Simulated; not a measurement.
A series of calculations on AsH2O

## 1. Relaxation

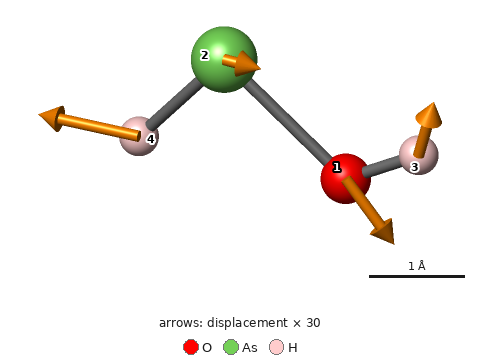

This is a relaxation of AsH2O (multiplicity 2). The starting structure is drawn; orange arrows show the displacements, magnified 30 times. The two geometries are superimposed by the best rigid fit.

The picture is a ball-and-stick view, seen at a tilt.

The run was meant to prepare an end point of a later path (hydrogen shift) calculation, from a guessed geometry; whether the relaxed structure still is that end point isn't judged here.

Theory: UKS B3LYP/def2-SVP. Settings: collinear spin; force threshold 0.02 eV/Å; at most 50 steps.

**Describe the change and its energy.**

After 5 geometry steps the energy has fallen by 0.021 eV. Largest force component: 0.68 eV/Å at the start, 0.0003 eV/Å at the end. H4 moves most after the best rigid fit: 0.038 Å. Largest moves by element: H 0.038 Å, O 0.029 Å, As 0.014 Å. Some distances before and after: As2–H4 1.501 → 1.535 Å, O1–As2 1.795 → 1.812 Å, O1–H3 0.956 → 0.969 Å. Bond angles that change, for instance: As2–O1–H3 111.5° → 108.3°. Cost: 16 s on 1 thread of Intel(R) Xeon(R) Platinum 8488C (Sapphire Rapids) (shared host), peak memory 0.15 GiB.

## 2. Relaxation

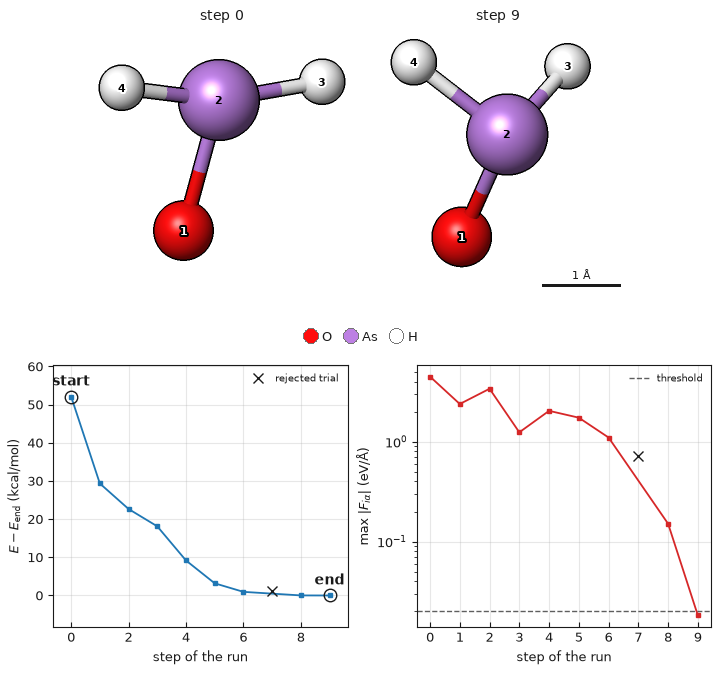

First and last geometry of a relaxation of AsH$_{2}$O (multiplicity 2), with the history of the run. Style: ball-and-stick. Shown at a tilt.

The run was meant to prepare an end point of a later path (hydrogen shift) calculation, from a guessed geometry; whether the relaxed structure still is that end point isn't judged here.

These are results of an electronic-structure code, UKS B3LYP/def2-SVP, not measurements. Settings: collinear spin; force threshold 0.02 eV/Å; at most 50 steps.

**What do the curves and the structures tell?**

It converged. Over 8 accepted moves (9 points after the start) the energy falls by 52.1 kcal/mol. The largest force component goes from 4.5 to 0.018 eV/Å. The line search rejected the trial step at point 7 of the run, counted from 0. The largest move after the best rigid fit is that of As2, 0.58 Å. Largest moves by element: As 0.58 Å, H 0.47 Å, O 0.15 Å. Near-neighbour distances that change, for instance: O1–As2 1.795 → 1.696 Å, As2–H4 1.501 → 1.535 Å, As2–H3 1.520 → 1.535 Å. Among the angles between lasting bonds that change: H3–As2–H4 164.1° → 98.3°, O1–As2–H4 91.3° → 106.0°. Cost: 29 s on 1 thread of Intel(R) Xeon(R) Platinum 8488C (Sapphire Rapids), on a shared host, peak memory 0.15 GiB.

## 3. Path

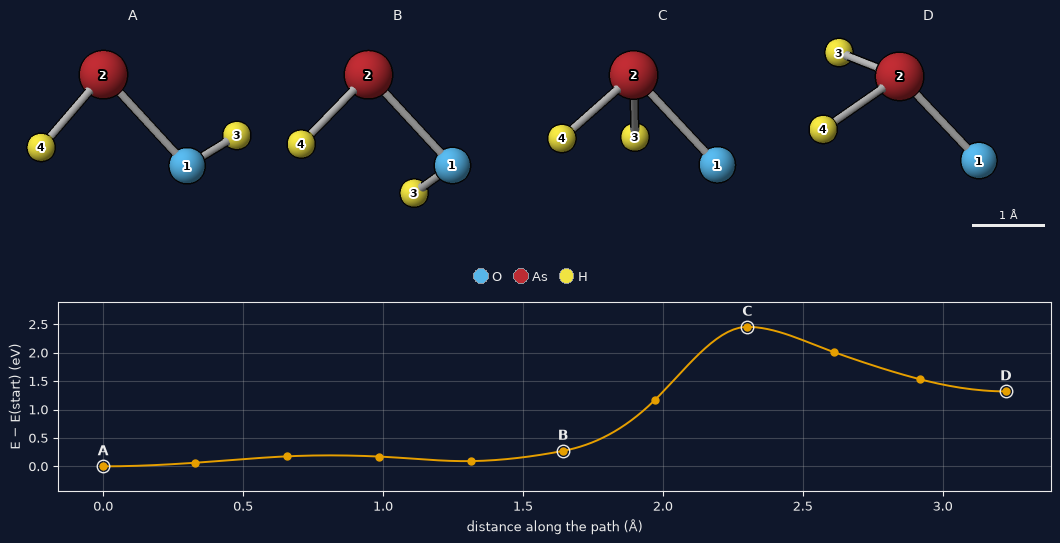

A search for the minimum-energy path of AsH2O (multiplicity 2) by the nudged elastic band. Images are numbered from 0 (start) to 10 (end). Frames A to D are images 0, 5, 7, 10. Style: ball-and-stick. Shown at a tilt.

Method: UKS B3LYP/def2-SVP.

Input
```yaml
crystal:
  periodic: [false, false, false]
  atoms:
    - { symbol: O, position_ang: [-0.247681, -0.74995, 0.338896] }
    - { symbol: As, position_ang: [0.576129, 0.720936, -0.325699] }
    - { symbol: H, position_ang: [0.433081, -1.378004, 0.622909] }
    - { symbol: H, position_ang: [-0.761529, 1.407017, -0.636097] }
magnetization:
  spin_polarized: true
  initial_magnetization: 1
basis:
  gaussian: { orbitals: def2-SVP }
hamiltonian:
  xc: b3lyp
neb:
  order_check: false
  images: 9
  f_tol: 0.05
  max_iterations: 47
  final_atoms:
    - { symbol: O, position_ang: [-0.96202868, -0.36912939, 1.1616331] }
    - { symbol: As, position_ang: [0.31487964, 0.29055169, 0.26105676] }
    - { symbol: H, position_ang: [0.97716055, -0.88846119, -0.46549324] }
    - { symbol: H, position_ang: [-0.3300115, 0.96703789, -0.95718762] }
  initial_path:
    images:
      - { positions_ang: [[-0.247681, -0.74995, 0.338896], [0.576129, 0.720936, -0.325699], [0.433081, -1.378004, 0.622909], [-0.761529, 1.407017, -0.636097]] }
      - { positions_ang: [[-0.36012221, -0.7436258, 0.3360651], [0.55286464, 0.66431256, -0.30009201], [0.53203197, -1.33162418, 0.60192351], [-0.7247744, 1.41093642, -0.6378876]] }
      - { positions_ang: [[-0.47256341, -0.73730159, 0.3332342], [0.52960027, 0.60768913, -0.27448502], [0.63098294, -1.28524436, 0.58093802], [-0.6880198, 1.41485583, -0.6396782]] }
      - { positions_ang: [[-0.58500462, -0.73097739, 0.3304033], [0.50633591, 0.55106569, -0.24887804], [0.72993391, -1.23886455, 0.55995253], [-0.6512652, 1.41877525, -0.64146879]] }
      - { positions_ang: [[-0.69744582, -0.72465319, 0.3275724], [0.48307154, 0.49444225, -0.22327105], [0.82888488, -1.19248473, 0.53896704], [-0.6145106, 1.42269466, -0.64325939]] }
      - { positions_ang: [[-0.80988703, -0.71832898, 0.3247415], [0.45980718, 0.43781881, -0.19766406], [0.92783585, -1.14610491, 0.51798155], [-0.577756, 1.42661408, -0.64504999]] }
      - { positions_ang: [[-0.84031536, -0.64848907, 0.49211982], [0.43082167, 0.40836539, -0.1059199], [0.93770079, -1.09457617, 0.32128659], [-0.5282071, 1.33469884, -0.70747752]] }
      - { positions_ang: [[-0.87074369, -0.57864915, 0.65949814], [0.40183616, 0.37891196, -0.01417573], [0.94756573, -1.04304742, 0.12459164], [-0.4786582, 1.24278361, -0.76990504]] }
      - { positions_ang: [[-0.90117202, -0.50880923, 0.82687646], [0.37285065, 0.34945854, 0.07756843], [0.95743067, -0.99151868, -0.07210332], [-0.4291093, 1.15086837, -0.83233257]] }
      - { positions_ang: [[-0.93160035, -0.43896931, 0.99425478], [0.34386514, 0.32000512, 0.16931259], [0.96729561, -0.93998993, -0.26879828], [-0.3795604, 1.05895313, -0.8947601]] }
      - { positions_ang: [[-0.96202868, -0.36912939, 1.1616331], [0.31487964, 0.29055169, 0.26105676], [0.97716055, -0.88846119, -0.46549324], [-0.3300115, 0.96703789, -0.95718762]] }
```

Launched with:
```bash
dft run input.yaml --threads 1 --pin off --max-ram 2048MiB --backend cpu --events-out ev --progress --plain --runs-dir out
```

What happens along the path, and what is the barrier?

Answer. The path has more than one stage, and so few images may leave a stage unresolved. Breaking: O1–H3 (0.97 → 1.47 at the top → 2.58 Å). Forming: As2–H3 (2.31 → 1.61 at the top → 1.54 Å). The highest point, image 7, lies 2.46 eV above the start and 1.14 eV above the end; the end is at +1.32 eV relative to the start. The profile has 2 maxima (images 2, 7) with a dip at image 4 (+0.09 eV), so the process runs in steps. The band converged in 28 iterations. The largest component of the band force went from 3.2 to 0.013 eV/Å. The climbing image converged on the top of the path. Its vibrational analysis gives one imaginary mode (1642i cm⁻¹), as a transition state must have.

Cost: 8.3 min on 1 thread of Intel(R) Xeon(R) Platinum 8488C (Sapphire Rapids), on a shared host, peak memory 0.15 GiB.
